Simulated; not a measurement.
# CaTiO3 (model cell, started as cubic perovskite with Ti in the octahedra): following an unstable mode, part 3 of 3

Wanted: the energy along a soft mode of CaTiO3 (model cell, started as cubic perovskite with Ti in the octahedra) and the structure at the end.

DFT PBEsol, scalar-relativistic, plane waves, PAW; PAW set soft_1.

So far. Step 5 (Energy along the mode, all amplitudes (two of the runs …): The lowest of the steps tried is at 0.32 Å, 48.3 meV/atom below the parent; the bottom of the well need not coincide with a step. Step 7 (The new phase in its own primitive cell): The largest force component left is 0.032 meV/Å and the pressure is -0.001 GPa, within the tolerances set. The cell now holds 11.09 Å³/atom. The relaxed cell has a = 5.409, c = 13.129 Å (conventional setting).

## (8) Modes of the new phase, k-mesh 6×6×6

A relaxed structure may still be a saddle point, so its zone-centre modes are computed. The response to a homogeneous field gives the Born charges and the dielectric tensor.

Contents of input.yaml:

```yaml
crystal:
  lattice:
    - [2.704306989, 1.5613323681, 4.3763014061]
    - [-2.704306989, 1.5613323681, 4.3763014061]
    - [0.0, -3.1226647362, 4.3763014061]
  atoms:
    - { symbol: Ca, position: [0.25, 0.25, 0.25] }
    - { symbol: Ca, position: [0.75, 0.75, 0.75] }
    - { symbol: Ti, position: [0.5, 0.5, 0.5] }
    - { symbol: Ti, position: [0.0, 0.0, 0.0] }
    - { symbol: O, position: [0.6791055429, 0.25, 0.8208944571] }
    - { symbol: O, position: [0.3208944571, 0.75, 0.1791055429] }
    - { symbol: O, position: [0.1791055429, 0.3208944571, 0.75] }
    - { symbol: O, position: [0.8208944571, 0.6791055429, 0.25] }
    - { symbol: O, position: [0.25, 0.8208944571, 0.6791055429] }
    - { symbol: O, position: [0.75, 0.1791055429, 0.3208944571] }
kpoints:
  mp_grid: { grid: [6, 6, 6] }
hamiltonian:
  xc: pbesol
  pseudopotentials: { kind: paw, paw: { folder: soft_1 }, xc_functional: pbe }
scf:
  occupations: { method: fixed }
output:
  eigenvalues: true
phonons:
  method: dfpt
  dielectric: true
  rigid_motions: translations
```

Launch:

```sh
dft run input.yaml --threads 8 --pin off --max-ram 16384MiB --backend cpu --events-out ev --progress --plain --runs-dir out
```

Numbers of over 12 decimals in the logs are rounded to 6 here.

Output:

```text
[...]
Crystal: 10 atoms, lattice volume = 110.869 Å³
Basis set: ecut = 420 eV, 2121 PW (Γ), exchange–correlation on 72×72×72 points (8 copies of the dense FFT grid, shifted against one another)
Bands: 50, of which v1, the nominal top of the filled ones, is band 40 counted from 1 (39 counted from 0)
Symmetry: 12 space group operations
k-points: 112 of 216 (irreducible under 1 space group operation, time reversal used)
[...]
SCF iter   1: F=—  HF=-11918.482818 eV  |F-HF|=—  |Δ(HF+E_count)|=         —  Δρ=6.24e-2  dr2=4.42e0  ethr=3.10e-3  ⟨swp⟩=5.3  Hψ=18756  notcnv=0  defer=697
[...]
SCF iter  10: F=-11917.378782 eV  HF=-11917.378782 eV  |F-HF|=7.28e-12  |Δ(HF+E_count)|=  7.08e-10  Δρ=2.41e-7  dr2=5.18e-11  ethr=1.00e-12  ⟨swp⟩=15.8  Hψ=38514  notcnv=0
SCF 1 converged in 10 iterations: F = -11917.378782 eV  dr2 = 5.18e-11
[...]
NSCF: frozen V_eff on 6 k-points
DFPT response loops at Γ: preconditioner auto → Resta (q_TF=auto, 2.584 Å⁻¹)  ε∞=5.0 (no band partly filled); β = 1.00, the filter's whole step (`scf.mixing.beta` (0.50) is not read by the response loops at its default; to damp them type it under 1.00, their step now; it binds the ground state too); Broyden in place of MSR1
── the response to a field inside a basis, on 6×6×6 k-points: an SCF that follows is theirs, and a resumed run solves both again ──
Bands: 41, of which v1, the nominal top of the filled ones, is band 40 counted from 1 (39 counted from 0)
k-points: 28 of 216
[...]
Eigensolver: Dense (28 Hₖ)
SCF iter   1: F=—  HF=-11917.231746 eV  |F-HF|=—  |Δ(HF+E_count)|=         —  Δρ=4.59e-4  dr2=5.70e-5  ethr=1.00e-1
[...]
SCF iter   5: F=-11917.231820 eV  HF=-11917.231820 eV  |F-HF|=9.60e-10  |Δ(HF+E_count)|=   1.03e-7  Δρ=5.70e-6  dr2=3.55e-8  ethr=5.01e-10
SCF 1 converged in 5 iterations: F = -11917.231820 eV  dr2 = 3.55e-8
[...]
SCF converged after 10 iterations
Free energy (F): -11917.378782 eV
[...]
Internal energy: -11917.378782 eV  (E = F + TS)
E sigma→0 (E₀):  -11917.378782 eV
Fermi energy:    9.156988 eV
[...]
--- Band table (eV; the first three rows and the last of 112) ---
  k-point 0: bands = [... 36 lower, 8.8187, 8.8875, 8.8875, 9.1570, 11.5100, 11.5100, 11.5284, 13.4074, ... 6 higher]
  k-point 1: bands = [... 36 lower, 8.7398, 8.8710, 8.9149, 9.0128, 11.7341, 11.7634, 11.8006, 13.4801, ... 6 higher]
  k-point 2: bands = [... 36 lower, 8.5413, 8.7448, 8.8558, 8.9037, 12.2397, 12.3073, 12.3269, 13.3168, ... 6 higher]
  k-point 111: bands = [... 36 lower, 8.3554, 8.3554, 8.4201, 8.4201, 12.7908, 12.7908, 12.9690, 12.9690, ... 6 higher]
--- Phonons (Γ-DFPT): 6 representative perturbations + reference, on 112 of 216 k-points (Σ response iterations 23) ---
  k mesh reduced under 1 symmetry operation, with k and −k counted as one. Each operation leaves every solved perturbation unchanged. A smaller set is not considered because the run solves the response to a homogeneous field
  ASR residual: 9.428e-5 → 0.000e0 eV/Å²; symmetrization residual: 6.553e-6 eV/Å²
  ASR residual per site (eV/Å²): 7.25e-5 7.25e-5 8.49e-5 8.49e-5 8.71e-5 8.71e-5 9.43e-5 9.43e-5 8.71e-5 8.71e-5
  Γ frequencies (cm⁻¹): -125.04 -50.69 -50.69 0.00 0.00 0.00 78.01 78.01 113.36 169.08 169.08 173.18 242.88 242.88 280.90 280.90 292.98 349.27 411.32 422.03 432.74 432.74 459.22 459.22 497.95 511.50 511.50 546.51 546.51 821.53
  ε∞ (high-frequency dielectric tensor):
        6.305919     0.000000     0.000000
        0.000000     6.305919     0.000000
        0.000000     0.000000     6.234543
  softest optical mode at Γ: -125.04 cm⁻¹; the repairs (sum rule, projections) moved no ω² at Γ by more than (2.28 cm⁻¹)²
  Born effective charges Z* (e; rows j = field, columns β = displacement):
    site 0:
         2.52299   -0.00000   -0.00000
         0.00000    2.52299    0.00000
         0.00000    0.00000    2.37573
    site 1:
         2.52299   -0.00000   -0.00000
         0.00000    2.52299    0.00000
         0.00000    0.00000    2.37573
    site 2:
         7.11014   -0.82930   -0.00000
         0.82930    7.11014    0.00000
         0.00000    0.00000    6.92408
    site 3:
         7.11014    0.82930   -0.00000
        -0.82930    7.11014    0.00000
         0.00000    0.00000    6.92408
    site 4:
        -3.76104    0.95262   -1.44361
         0.95262   -2.66105    0.83347
        -1.56338    0.90262   -3.09994
    site 5:
        -3.76104    0.95262   -1.44361
         0.95262   -2.66105    0.83347
        -1.56338    0.90262   -3.09994
    site 6:
        -2.11105   -0.00000   -0.00000
         0.00000   -4.31103   -1.66694
         0.00000   -1.80523   -3.09994
    site 7:
        -2.11105   -0.00000   -0.00000
         0.00000   -4.31103   -1.66694
         0.00000   -1.80523   -3.09994
    site 8:
        -3.76104   -0.95262    1.44361
        -0.95262   -2.66105    0.83347
         1.56338    0.90262   -3.09994
    site 9:
        -3.76104   -0.95262    1.44361
        -0.95262   -2.66105    0.83347
         1.56338    0.90262   -3.09994
  Z* charge neutrality: 5.657e-3 e pre-enforcement
  solved inside a basis spanned on kpoints, on 6×6×6 k-points, its susceptibility summed on 10×10×10: ε∞ is read to err by 2.4e-2, Z* by 4.2e-2 e (field_mesh: kpoints solves on kpoints); Z* is corrected for what the basis lacks
  optical modes at Γ without the LO–TO term, one row a degenerate level:
      ω (cm⁻¹)  modes    IR ((D/Å)²/amu)
       -125.04      1           102.3154
        -50.69      2             0.0000
         78.01      2           232.8517
        113.36      1             0.0000
        169.08      2             5.3095
        173.18      1            29.2188
        242.88      2             0.0000
[...]
optical modes at Γ + LO–TO along q̂ = [1.0000, 0.0000, 0.0000]:
      ω (cm⁻¹)  modes    IR ((D/Å)²/amu)
[...]
optical modes at Γ + LO–TO along q̂ = [0.0000, 1.0000, 0.0000]:
      ω (cm⁻¹)  modes    IR ((D/Å)²/amu)
[...]
optical modes at Γ + LO–TO along q̂ = [0.0000, 0.0000, 1.0000]:
      ω (cm⁻¹)  modes    IR ((D/Å)²/amu)
[...]
280.90      2            37.0561
        292.98      1             0.0000
        349.27      1             0.0000
        411.32      1             0.0000
        414.59      1            10.5233
        422.03      1             0.0000
        432.74      2            12.0542
        459.22      2             0.0000
        511.50      2             0.0000
        546.51      2            49.5739
        760.37      1           153.1881
        821.53      1             0.0000
```

Elapsed: 2.4 min, on 8 threads of Intel Xeon at 2.70GHz, shared host; peak memory 2.8 GiB.

This step gave:

| Item | Value |
| --- | --- |
| sum-rule residual before enforcement | 9.43e-5 eV/Å² |
| miss of the charge sum rule | 0.005657 e |
| estimated error of the dielectric tensor | 0.02444 |
| estimated error of the Born charges | 0.04234 e |
| point group | -3m |
| highest optical mode at the zone centre (no LO-TO term) | 821.5 cm⁻¹ |
| lowest optical zone-centre mode | -125.0 cm⁻¹ |
| mean high-frequency dielectric constant | 6.282 |
| largest Born charge (third of the trace) | 7.048 e |
| top of the zone-centre spectrum with the field | 821.5 cm⁻¹ |

Without the LO-TO term. Patterns of degenerate modes are one choice out of their space. Modes at Γ, with each element's share of the kinetic energy (negative means imaginary):

```
mode  frequency (cm⁻¹)  symmetry  Ca %  Ti %  O %
   1            -125.0       A2u    29     8   62
   2             -50.7        Eg    12     0   88
   3             -50.7        Eg    12     0   88
   4               0.0  acoustic    29    35   35
   5               0.0  acoustic    29    35   35
   6               0.0  acoustic    29    35   35
   7              78.0        Eu     1    42   58
   8              78.0        Eu     1    42   58
   9             113.4       A2g    96     0    4
  10             169.1        Eu    30    24   46
  11             169.1        Eu    30    24   46
  12             173.2       A2u    40    56    3
  13             242.9        Eg    88     0   12
  14             242.9        Eg    88     0   12
  15             280.9        Eu    39     3   57
  16             280.9        Eu    39     3   57
  17             293.0       A1g     0     0  100
  18             349.3       A1u     0     4   96
  19             411.3       A2g     4     0   96
  20             422.0       A1u     0    96    4
  21             432.7        Eu     0    96    4
  22             432.7        Eu     0    96    4
  23             459.2        Eg     0     0  100
  24             459.2        Eg     0     0  100
  25             497.9       A2u     1     0   99
  26             511.5        Eg     0     0  100
  27             511.5        Eg     0     0  100
  28             546.5        Eu     0     0  100
  29             546.5        Eu     0     0  100
  30             821.5       A2g     0     0  100
```

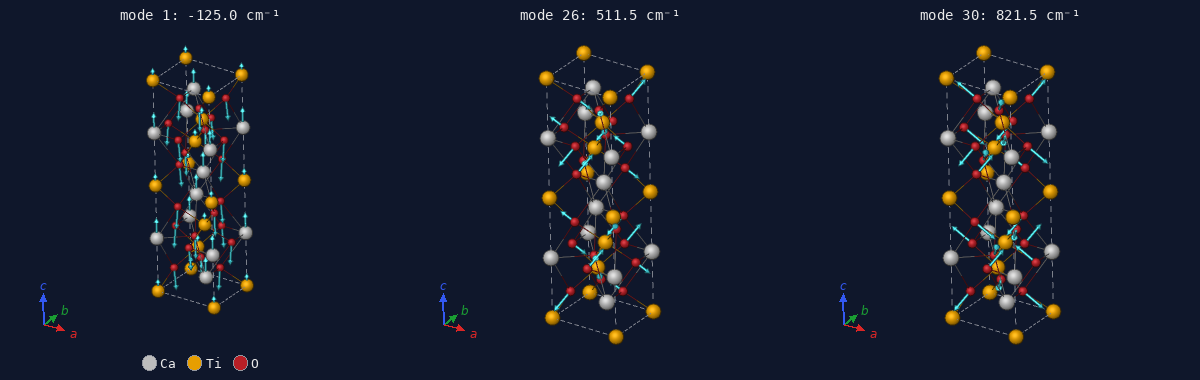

Displacement patterns of modes 1, 26 and 30 at Γ; arrows are exaggerated. Bonds to atoms that aren't drawn are left out. Some periodic images of atoms are drawn too.

Optical modes at the zone centre, without and with the macroscopic field of the longitudinal modes; each column is sorted by frequency, so a row need not hold one and the same mode. Modes with and without the field, by row:

```
rank among optical modes  no field (cm⁻¹)  q along (1, 0, 0) (cm⁻¹)  q along (0, 0, 1) (cm⁻¹)
                       1             -125                      -125                     -50.7
                       2            -50.7                     -50.7                     -50.7
                       3            -50.7                     -50.7                        78
                       4               78                        78                        78
                       5               78                     113.4                     113.4
                       6            113.4                     167.3                     135.9
                       7            169.1                     169.1                     169.1
                       8            169.1                     173.2                     169.1
                       9            173.2                     242.9                     242.9
                      10            242.9                     242.9                     242.9
                      11            242.9                     258.1                     280.9
                      12            280.9                     280.9                     280.9
                      13            280.9                       293                       293
                      14              293                     349.3                     349.3
                      15            349.3                     411.3                     411.3
                      16            411.3                     414.8                     414.6
                      17              422                       422                       422
                      18            432.7                     432.7                     432.7
                      19            432.7                     459.2                     432.7
                      20            459.2                     459.2                     459.2
                      21            459.2                       489                     459.2
                      22            497.9                     497.9                     511.5
                      23            511.5                     511.5                     511.5
                      24            511.5                     511.5                     546.5
                      25            546.5                     546.5                     546.5
                      26            546.5                     779.5                     760.4
                      27            821.5                     821.5                     821.5
```

Born charge (rows field, columns displacement) (e), principal values of the symmetric part by kind of site:

```
atom  atoms with these values    low  middle   high   mean
 Ca1                        2   2.38    2.52   2.52   2.47
 Ti3                        2   6.92    7.11   7.11   7.05
  O5                        6  -5.54   -2.11  -1.87  -3.17
```

In full for O5:

```
-3.76  0.95 -1.44
 0.95 -2.66  0.83
-1.56  0.90 -3.10
```

High-frequency dielectric tensor:

```
6.31 0.00 0.00
0.00 6.31 0.00
0.00 0.00 6.23
```

Transverse modes; imaginary modes are left out. Infrared lines, with heights relative to the strongest:

```
position (cm⁻¹)  label  relative intensity
             78     Eu                 100
            113    A2g                 0.0
            169     Eu                 2.3
            173    A2u                  13
            243     Eg                 0.0
            281     Eu                  16
            293    A1g                 0.0
            349    A1u                 0.0
            411    A2g                 0.0
            422    A1u                 0.0
            433     Eu                 5.2
            459     Eg                 0.0
            498    A2u                  14
            512     Eg                 0.0
            546     Eu                  21
            822    A2g                 0.0
```

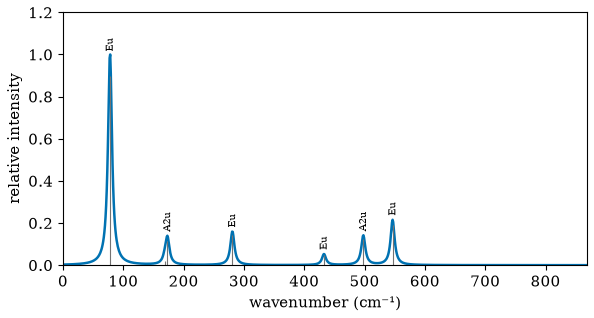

The infrared spectrum, broadened with Lorentzians of width 8 cm⁻¹; bars mark the lines.

Before it was imposed, the acoustic sum rule was missed by 9.4e-5 eV/Å² and the charge sum rule by 0.0057 e. Small misses are needed for a sound result but don't prove that mesh and cutoff are converged. The lowest optical mode is imaginary, 125.0i cm⁻¹, so the energy falls along it.

## (9) Summary of results

```json
{
 "unstable mode of the parent": "q = (-0.5, -0.5, -0.5), 208i cm⁻¹",
 "depth at the lowest point sampled": "48.3 meV/atom",
 "largest atomic shift at that point": "0.32 Å",
 "space group reached (within 0.01 Å)": "R-3c",
 "energy gained over the parent (first relaxation, on the mesh of the frozen mode)": "55.4 meV/atom",
 "volume per atom, phase reached": "11.1 Å³",
 "gap on the k-mesh, phase reached": "2.35 eV",
 "lowest optical zone-centre mode, phase reached": "-125 cm⁻¹",
 "highest optical mode at the zone centre (no LO-TO term), phase reached": "822 cm⁻¹"
}
```

**Reading.** Along this mode the structure falls into R-3c, 55.4 meV/atom below the parent. At the parent's cell the well is 48.27 meV/atom deep on the steps tried, with its lowest point at a shift of 0.32 Å. Relaxing atoms and cell changes the gain by +7.17 meV/atom against the lowest step (energies at zero smearing). The new phase still has an imaginary mode at the zone centre of its cell, so it is a saddle point on the way to a lower structure. Of the 4 patterns followed to their end from this parent, this one ends 3.03 meV/atom above the lowest, Imma. Each path keeps the symmetry of its pattern, so a lower phase may lie along a pattern not tried. The PAW files were made for PBE and serve the other functionals too. The starting cell was built on a prototype and not taken from a measurement, so the phase need not exist.

[Logs are printed without paths, hosts, clocks, repeated set-up lines and the standing remarks that a program may print on its own settings, such as how far it seeks lower states.]

[Hosts, paths, dates, database ids (printed as entryN), source tags and the programs' standing remarks are cut or masked in the printed files.]
